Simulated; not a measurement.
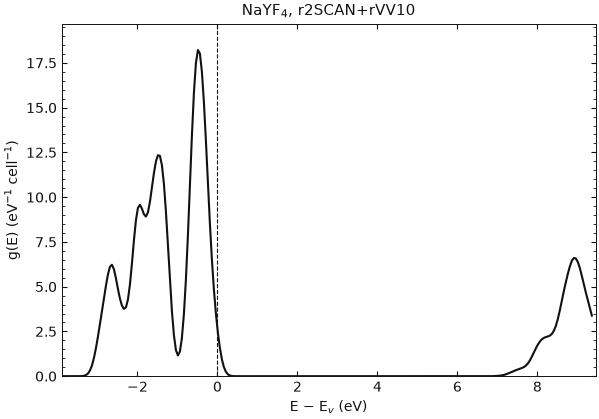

Describe the figure.

Density of states of NaYF$_{4}$, space group Cmmm, 6 atoms in the cell, AlSbO4-65 type type. DFT, r2SCAN+rVV10, plane waves, PAW, no spin polarisation, 6×6×8 k mesh, 500 eV cutoff, Fermi-Dirac smearing of 0.03 eV. Energies are counted from the top of the valence band. The curve is built from the levels of the k mesh with Gaussians 0.3 eV wide, which also blur the band edges.

There is a gap; over the k points computed it is 7.13 eV (direct among those points). The upper group of valence states starts about 3.1 eV under the valence-band top, with a gap beneath it; it holds about 24 electrons a cell. Within the window shown, the tallest peak of the filled states lies 0.5 eV under the valence-band top, at about 18 states per eV and cell.

Cost: the r2SCAN+rVV10 single point behind this (6 atoms in its input) needed 19 s of wall time on 2 threads of Arm Neoverse V1. The host was shared with other jobs. The program was a development build.
